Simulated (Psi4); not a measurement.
AlH₂ClO: energy and gradient calculation

AlH₂ClO, SMILES [OH][AlH][Cl], computed with HF/def2-TZVPP, RHF (Psi4 1.11).

The geometry comes from this level: PBE0-D4/def2-TZVP.

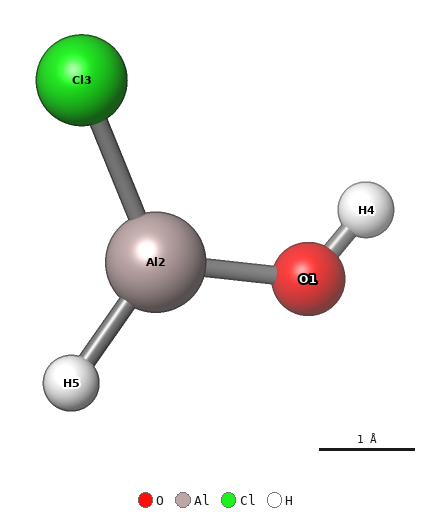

**Figure 1.** The input geometry (ball-and-stick view, seen at a tilt; atoms are numbered from 1 in the order of the input). Sticks mark near contacts. Bond lengths as drawn: Al–Cl 2.10 Å, Al–H 1.56 Å, Al–O 1.68 Å and H–O 0.96 Å.

**Input file (calc.py)**
```python
import psi4

psi4.set_memory(1600000000)
psi4.set_num_threads(1)
psi4.set_output_file('run.log', False)

geom = psi4.geometry("""
0 1
O     -1.110100     0.370900    -0.514400
Al     0.431000     0.184900     0.137500
Cl     1.114900    -1.725400     0.662800
H     -1.719500    -0.349100    -0.669500
H      1.333500     1.445000     0.342200
symmetry c1
""")

psi4.set_options({
    'basis': 'def2-TZVPP',
    'scf_type': 'df',
    'basis_guess': True,
})

e = psi4.gradient("hf", molecule=geom)
print('gradient / Eh bohr^-1')
print(e.np.round(6))
```

Machine: 1 thread of AMD EPYC (Zen 2), 12 GiB of memory available, shared host.

Run as:
```bash
python calc.py
```

**Output**
```
[ 0.00621795 -0.00561433  0.00327001]
 [-0.00003072  0.00078195 -0.0001167 ]
 [-0.01269336 -0.01701633 -0.00296819]
 [ 0.00118641  0.00239976  0.00016933]]
v,

    h
    h
    h

    -----------------------------------------------------------------------

    Memory:     1.5 GiB
    Threads:    1
                ecpint, einsums, f̶o̶r̶t̶e̶, gauxc, gcp, g̶d̶m̶a̶, geometric, g̶p̶u̶_̶d̶f̶c̶c̶,
                i̶n̶t̶e̶g̶r̶a̶t̶o̶r̶x̶x̶, i̶p̶i̶, libefp, m̶d̶i̶, m̶p̶2̶d̶, m̶r̶c̶c̶, ooo,
                o̶p̶e̶n̶f̶e̶r̶m̶i̶o̶n̶p̶s̶i̶4̶, pcmsolver, p̶s̶i̶4̶f̶o̶c̶k̶c̶i̶, p̶s̶i̶x̶a̶s̶,
                p̶y̶e̶i̶n̶s̶u̶m̶s̶, r̶e̶s̶p̶, s̶i̶m̶i̶n̶t̶, s̶n̶s̶m̶p̶2̶,
                v̶2̶r̶d̶m̶_̶c̶a̶s̶s̶c̶f̶

gradient() will perform analytic gradient computation.

  //>>>>>>>>>>>>>>>>>>>>>>>>>>>>>>>>>>>//
  //    Guess SCF, def2-sv_p_ Basis    //
  //<<<<<<<<<<<<<<<<<<<<<<<<<<<<<<<<<<<//

   => Loading Basis Set <=

    Name: DEF2-SV_P_
    Role: ORBITAL
    Keyword: BASIS

         ---------------------------------------------------------
                           SCF Castup computation
         ---------------------------------------------------------
                                   SCF
                              RHF Reference
                        1 Threads,   1525 MiB Core
         ---------------------------------------------------------

  ==> Geometry <==

    Molecular point group: c1
    Full point group: C1

    Geometry (in Angstrom), charge = 0, multiplicity = 1:

       Center              X                  Y                   Z               Mass
    ------------   -----------------  -----------------  -----------------  -----------------
         O           -1.516183711933     0.975062145347    -0.743632776006    15.994914619570
         AL           0.024916288067     0.789062145347    -0.091732776006    26.981538530000
         CL           0.708816288067    -1.121237854653     0.433567223994    34.968852682000
         H           -2.125583711933     0.255062145347    -0.898732776006     1.007825032230
         H            0.927416288067     2.049162145347     0.112967223994     1.007825032230

  Running in c1 symmetry.

  Rotational constants: A =      0.82803  B =      0.12381  C =      0.10771 [cm^-1]
  Rotational constants: A =  24823.75267  B =   3711.79348  C =   3228.97774 [MHz]
  Nuclear repulsion =  129.301590769676494

  Charge       = 0
  Multiplicity = 1
  Electrons    = 40
  Nalpha       = 20
  Nbeta        = 20

  ==> Algorithm <==

  SCF Algorithm Type is DF.
  DIIS enabled.
  MOM disabled.
  Fractional occupation disabled.
  Guess Type is SAD.
  Energy threshold   = 1.00e-08
  Density threshold  = 1.00e-08
  Integral threshold = 1.00e-12

  ==> Primary Basis <==

  Basis Set: DEF2-SV_P_
    Blend: DEF2-SV_P_
    Number of shells: 26
    Number of basis functions: 54
    Number of Cartesian functions: 57
    Spherical Harmonics?: true
    Max angular momentum: 2

   => Loading Basis Set <=

    Name: (DEF2-SV_P_ AUX)
    Role: JKFIT
    Keyword: DF_BASIS_SCF

  ==> Integral Setup <==

  DFHelper Memory: AOs need 0.009 GiB; user supplied 1.118 GiB.
  SCF_SUBTYPE=INCORE selected. In-core MEM_DF algorithm will be used.
  Using in-core AOs.

  ==> MemDFJK: Density-Fitted J/K Matrices <==

    J tasked:                   Yes
    K tasked:                   Yes
    wK tasked:                   No
    Memory [MiB]:              1144
    Algorithm:                 Core
    Schwarz Cutoff:           1E-12
    Mask sparsity (%):       2.1262
    Fitting Condition:        1E-10

   => Auxiliary Basis Set <=

  Basis Set: (DEF2-SV_P_ AUX)
    Blend: DEF2-UNIVERSAL-JKFIT
    Number of shells: 113
    Number of basis functions: 369
    Number of Cartesian functions: 443
    Spherical Harmonics?: true
    Max angular momentum: 4

  Minimum eigenvalue in the overlap matrix is 3.0233271124E-02.
  Reciprocal condition number of the overlap matrix is 7.8463251485E-03.
    Using symmetric orthogonalization.

  ==> Pre-Iterations <==

  SCF Guess: Superposition of Atomic Densities via on-the-fly atomic UHF (no occupation information).

   -------------------------
    Irrep   Nso     Nmo
   -------------------------
     A         54      54
   -------------------------
    Total      54      54
   -------------------------

  ==> Iterations <==

                           Total Energy        Delta E     RMS |[F,P]|

   @DF-RHF iter SAD:  -776.38671002126216   -7.76387e+02   0.00000e+00
   @DF-RHF iter   1:  -777.17932341804328   -7.92613e-01   9.00335e-03 DIIS/ADIIS
   @DF-RHF iter   2:  -777.23992063225251   -6.05972e-02   6.02122e-03 DIIS/ADIIS
   @DF-RHF iter   3:  -777.27828097261272   -3.83603e-02   4.87047e-04 DIIS/ADIIS
   @DF-RHF iter   4:  -777.27870496114326   -4.23989e-04   1.25483e-04 DIIS/ADIIS
   @DF-RHF iter   5:  -777.27873750257390   -3.25414e-05   2.35724e-05 DIIS
   @DF-RHF iter   6:  -777.27873933716478   -1.83459e-06   6.84186e-06 DIIS
   @DF-RHF iter   7:  -777.27873953411438   -1.96950e-07   1.42095e-06 DIIS
   @DF-RHF iter   8:  -777.27873954316578   -9.05140e-09   3.35766e-07 DIIS
   @DF-RHF iter   9:  -777.27873954361939   -4.53610e-10   7.97331e-08 DIIS
   @DF-RHF iter  10:  -777.27873954364759   -2.81943e-11   1.76334e-08 DIIS
   @DF-RHF iter  11:  -777.27873954364827   -6.82121e-13   3.72132e-09 DIIS
  Energy and wave function converged.

  ==> Post-Iterations <==

    Orbital Energies [Eh]
    ---------------------

    Doubly Occupied:

       1A   -104.778387     2A    -58.491302     3A    -20.541849
       4A    -10.542486     5A     -8.016734     6A     -8.014883
       7A     -8.014745     8A     -4.924814     9A     -3.244061
      10A     -3.242763    11A     -3.240999    12A     -1.299006
      13A     -1.074724    14A     -0.699326    15A     -0.569064
      16A     -0.525726    17A     -0.515939    18A     -0.478487
      19A     -0.467182    20A     -0.453403

    Virtual:

      21A      0.082178    22A      0.105113    23A      0.168199
      24A      0.220019    25A      0.247925    26A      0.266230
      27A      0.446606    28A      0.450853    29A      0.528575
      30A      0.573558    31A      0.617430    32A      0.648580
      33A      0.675005    34A      0.820906    35A      0.914030
      36A      0.972325    37A      1.002438    38A      1.048702
      39A      1.060778    40A      1.093740    41A      1.152046
      42A      1.224734    43A      1.229774    44A      1.251040
      45A      1.299847    46A      1.393014    47A      1.498384
      48A      1.575620    49A      1.650378    50A      2.953168
      51A      3.024692    52A      3.069207    53A      3.408072
      54A      3.451248

    Final Occupation by Irrep:
              A
    DOCC [    20 ]
    NA   [    20 ]
    NB   [    20 ]

  @DF-RHF Final Energy:  -777.27873954364827

   => Energetics <=

    Nuclear Repulsion Energy =            129.3015907696764941
    One-Electron Energy =               -1334.8888975188756376
    Two-Electron Energy =                 428.3085672055508439
    Total Energy =                       -777.2787395436482711

Computation Completed

  //>>>>>>>>>>>>>>>>>>>>>>>>>>>>>>>>>>>//
  //                 HF                //
  //<<<<<<<<<<<<<<<<<<<<<<<<<<<<<<<<<<<//

   => Loading Basis Set <=

    Name: DEF2-TZVPP
    Role: ORBITAL
    Keyword: BASIS

         ---------------------------------------------------------
                                   SCF
                              RHF Reference
                        1 Threads,   1525 MiB Core
         ---------------------------------------------------------

  ==> Geometry <==

    Molecular point group: c1
    Full point group: C1

    Geometry (in Angstrom), charge = 0, multiplicity = 1:

       Center              X                  Y                   Z               Mass
    ------------   -----------------  -----------------  -----------------  -----------------
         O           -1.516183711933     0.975062145347    -0.743632776006    15.994914619570
         AL           0.024916288067     0.789062145347    -0.091732776006    26.981538530000
         CL           0.708816288067    -1.121237854653     0.433567223994    34.968852682000
         H           -2.125583711933     0.255062145347    -0.898732776006     1.007825032230
         H            0.927416288067     2.049162145347     0.112967223994     1.007825032230

  Running in c1 symmetry.

  Rotational constants: A =      0.82803  B =      0.12381  C =      0.10771 [cm^-1]
  Rotational constants: A =  24823.75267  B =   3711.79348  C =   3228.97774 [MHz]
  Nuclear repulsion =  129.301590769676523

  Charge       = 0
  Multiplicity = 1
  Electrons    = 40
  Nalpha       = 20
  Nbeta        = 20

  ==> Algorithm <==

  SCF Algorithm Type is DF.
  DIIS enabled.
  MOM disabled.
  Fractional occupation disabled.
  Guess Type is SAD.
  Energy threshold   = 1.00e-08
  Density threshold  = 1.00e-08
  Integral threshold = 1.00e-12

  ==> Primary Basis <==

  Basis Set: DEF2-TZVPP
    Blend: DEF2-TZVPP
    Number of shells: 51
    Number of basis functions: 143
    Number of Cartesian functions: 162
    Spherical Harmonics?: true
    Max angular momentum: 3

   => Loading Basis Set <=

    Name: (DEF2-TZVPP AUX)
    Role: JKFIT
    Keyword: DF_BASIS_SCF

  Computing basis projection from DEF2-SV_P_ to DEF2-TZVPP

  ==> Integral Setup <==

  DFHelper Memory: AOs need 0.059 GiB; user supplied 1.118 GiB.
  SCF_SUBTYPE=INCORE selected. In-core MEM_DF algorithm will be used.
  Using in-core AOs.

  ==> MemDFJK: Density-Fitted J/K Matrices <==

    J tasked:                   Yes
    K tasked:                   Yes
    wK tasked:                   No
    Memory [MiB]:              1144
    Algorithm:                 Core
    Schwarz Cutoff:           1E-12
    Mask sparsity (%):       5.2325
    Fitting Condition:        1E-10

   => Auxiliary Basis Set <=

  Basis Set: (DEF2-TZVPP AUX)
    Blend: DEF2-UNIVERSAL-JKFIT
    Number of shells: 113
    Number of basis functions: 369
    Number of Cartesian functions: 443
    Spherical Harmonics?: true
    Max angular momentum: 4

  Minimum eigenvalue in the overlap matrix is 1.9888784082E-03.
  Reciprocal condition number of the overlap matrix is 3.6449439352E-04.
    Using symmetric orthogonalization.

  ==> Pre-Iterations <==

  SCF Guess: Orbitals guess was supplied from a previous computation.

   -------------------------
    Irrep   Nso     Nmo
   -------------------------
     A        143     143
   -------------------------
    Total     143     143
   -------------------------

  ==> Iterations <==

                           Total Energy        Delta E     RMS |[F,P]|

   @DF-RHF iter   0:  -777.53195093482577   -7.77532e+02   1.24911e-02
   @DF-RHF iter   1:  -777.63368281701366   -1.01732e-01   4.01921e-04 DIIS/ADIIS
   @DF-RHF iter   2:  -777.63476368387489   -1.08087e-03   7.53474e-05 DIIS
   @DF-RHF iter   3:  -777.63483908094577   -7.53971e-05   2.84215e-05 DIIS
   @DF-RHF iter   4:  -777.63484863685574   -9.55591e-06   9.07289e-06 DIIS
   @DF-RHF iter   5:  -777.63485029356116   -1.65671e-06   3.31225e-06 DIIS
   @DF-RHF iter   6:  -777.63485042926038   -1.35699e-07   9.85240e-07 DIIS
   @DF-RHF iter   7:  -777.63485044537379   -1.61134e-08   1.59051e-07 DIIS
   @DF-RHF iter   8:  -777.63485044601589   -6.42103e-10   5.12459e-08 DIIS
   @DF-RHF iter   9:  -777.63485044608080   -6.49152e-11   1.11431e-08 DIIS
   @DF-RHF iter  10:  -777.63485044608376   -2.95586e-12   3.04318e-09 DIIS
  Energy and wave function converged.

  ==> Post-Iterations <==

    Orbital Energies [Eh]
    ---------------------

    Doubly Occupied:

       1A   -104.819764     2A    -58.505020     3A    -20.551018
       4A    -10.549615     5A     -8.016149     6A     -8.015480
       7A     -8.015408     8A     -4.918706     9A     -3.235113
      10A     -3.233581    11A     -3.232190    12A     -1.319401
      13A     -1.080101    14A     -0.701181    15A     -0.573342
      16A     -0.528344    17A     -0.516694    18A     -0.481474
      19A     -0.471176    20A     -0.457422

    Virtual:

      21A      0.069984    22A      0.095764    23A      0.136403
      24A      0.166723    25A      0.201707    26A      0.248189
      27A      0.272202    28A      0.294378    29A      0.294783
      30A      0.320170    31A      0.339389    32A      0.352812
      33A      0.371444    34A      0.482458    35A      0.516681
      36A      0.541598    37A      0.578355    38A      0.583609
      39A      0.627489    40A      0.633621    41A      0.683966
      42A      0.685654    43A      0.705172    44A      0.710510
      45A      0.730563    46A      0.788961    47A      0.803915
      48A      0.826907    49A      0.875187    50A      0.881761
      51A      0.902753    52A      0.929799    53A      0.949334
      54A      0.995301    55A      0.999457    56A      1.089424
      57A      1.093872    58A      1.159185    59A      1.181849
      60A      1.200492    61A      1.256658    62A      1.272736
      63A      1.311825    64A      1.403170    65A      1.491841
      66A      1.536168    67A      1.678932    68A      2.026799
      69A      2.106090    70A      2.112828    71A      2.117974
      72A      2.142258    73A      2.157061    74A      2.186228
      75A      2.226627    76A      2.236473    77A      2.262153
      78A      2.286246    79A      2.305145    80A      2.415771
      81A      2.421404    82A      2.476742    83A      2.487699
      84A      2.520893    85A      2.570834    86A      2.590164
      87A      2.662877    88A      2.679825    89A      2.689476
      90A      2.965524    91A      3.027454    92A      3.062479
      93A      3.147185    94A      3.289097    95A      3.441539
      96A      3.489093    97A      3.513553    98A      3.549328
      99A      3.603585   100A      3.622754   101A      3.642343
     102A      3.704304   103A      3.770713   104A      3.823145
     105A      3.842387   106A      3.918131   107A      3.990108
     108A      4.115309   109A      4.174871   110A      4.216297
     111A      4.261865   112A      4.351685   113A      4.457041
     114A      4.593190   115A      4.649556   116A      4.819187
     117A      5.285132   118A      5.611977   119A      5.625182
     120A      5.878967   121A      5.905818   122A      6.937521
     123A      7.032365   124A      7.052299   125A      7.084829
     126A      7.119545   127A      7.290887   128A      7.732214
     129A      7.906772   130A      8.679421   131A      8.680869
     132A      8.777446   133A      8.786590   134A      8.819812
     135A      8.874310   136A      9.865856   137A     10.201223
     138A     10.366599   139A     11.509105   140A     11.558785
     141A     11.885487   142A     25.640644   143A     45.213023

    Final Occupation by Irrep:
              A
    DOCC [    20 ]
    NA   [    20 ]
    NB   [    20 ]

  @DF-RHF Final Energy:  -777.63485044608376

   => Energetics <=

    Nuclear Repulsion Energy =            129.3015907696765225
    One-Electron Energy =               -1335.4305277568498695
    Two-Electron Energy =                 428.4940865410895867
    Total Energy =                       -777.6348504460837603

Computation Completed

Properties will be evaluated at   0.000000,   0.000000,   0.000000 [a0]

Properties computed using the SCF density matrix

 Multipole Moments:

 ------------------------------------------------------------------------------------
     Multipole            Electronic (a.u.)      Nuclear  (a.u.)        Total (a.u.)
 ------------------------------------------------------------------------------------

 L = 1.  Multiply by 2.5417464519 to convert [e a0] to [Debye]
 Dipole X            :          1.5347396           -1.8025124           -0.2677728
 Dipole Y            :         -2.5042892            2.4594517           -0.0448375
 Dipole Z            :          0.9490606           -1.0520314           -0.1029708
 Magnitude           :                                                    0.2903716

 ------------------------------------------------------------------------------------

	total time  =          2 seconds =       0.03 minutes

         ------------------------------------------------------------
                                   SCF GRAD
         ------------------------------------------------------------

  ==> Geometry <==

    Molecular point group: c1
    Full point group: C1

    Geometry (in Angstrom), charge = 0, multiplicity = 1:

       Center              X                  Y                   Z               Mass
    ------------   -----------------  -----------------  -----------------  -----------------
         O           -1.516183711933     0.975062145347    -0.743632776006    15.994914619570
         AL           0.024916288067     0.789062145347    -0.091732776006    26.981538530000
         CL           0.708816288067    -1.121237854653     0.433567223994    34.968852682000
         H           -2.125583711933     0.255062145347    -0.898732776006     1.007825032230
         H            0.927416288067     2.049162145347     0.112967223994     1.007825032230

  Nuclear repulsion =  129.301590769676523

  ==> Basis Set <==

  Basis Set: DEF2-TZVPP
    Blend: DEF2-TZVPP
    Number of shells: 51
    Number of basis functions: 143
    Number of Cartesian functions: 162
    Spherical Harmonics?: true
    Max angular momentum: 3

  ==> DFJKGrad: Density-Fitted SCF Gradients <==

    Gradient:                    1
    J tasked:                  Yes
    K tasked:                  Yes
    wK tasked:                  No
    Integrals threads:           1
    Memory [MiB]:             1144
    Schwarz Cutoff:          1E-12
    Fitting Condition:       1E-10

   => Auxiliary Basis Set <=

  Basis Set: (DEF2-TZVPP AUX)
    Blend: DEF2-UNIVERSAL-JKFIT
    Number of shells: 113
    Number of basis functions: 369
    Number of Cartesian functions: 443
    Spherical Harmonics?: true
    Max angular momentum: 4

  -Total Gradient:
     Atom            X                  Y                   Z
    ------   -----------------  -----------------  -----------------
       1        0.005319725365     0.019448949160    -0.000354439025
       2        0.006217951797    -0.005614331088     0.003270009345
       3       -0.000030723584     0.000781953011    -0.000116704275
       4       -0.012693359945    -0.017016326301    -0.002968194358
       5        0.001186406354     0.002399755227     0.000169328309

	total time  =          1 seconds =       0.02 minutes
```

**Standard output**
```
gradient / Eh bohr^-1
[[ 5.3200e-03  1.9449e-02 -3.5400e-04]
 [ 6.2180e-03 -5.6140e-03  3.2700e-03]
 [-3.1000e-05  7.8200e-04 -1.1700e-04]
 [-1.2693e-02 -1.7016e-02 -2.9680e-03]
 [ 1.1860e-03  2.4000e-03  1.6900e-04]]
```

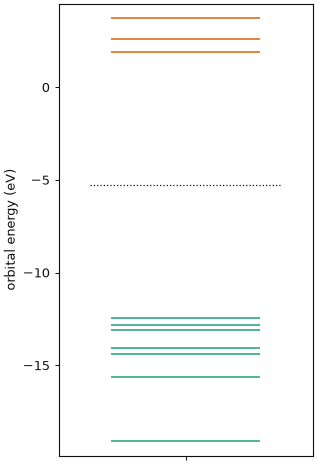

**Figure 2.** Orbital energies near the frontier; the dotted line parts filled from empty levels, and levels within 0.02 eV of each other stand side by side. Highest filled −12.45 eV, lowest empty 1.90 eV, 14.35 eV apart.

**Key numbers**

```csv
quantity,value
outcome,converged
total energy,−777.634850 hartree
basis functions,143
largest force,1.102 eV/Å
HOMO,−12.45 eV
LUMO,1.90 eV
dipole moment,0.74 D
wall time,4.2 s
peak memory,0.28 GiB
```
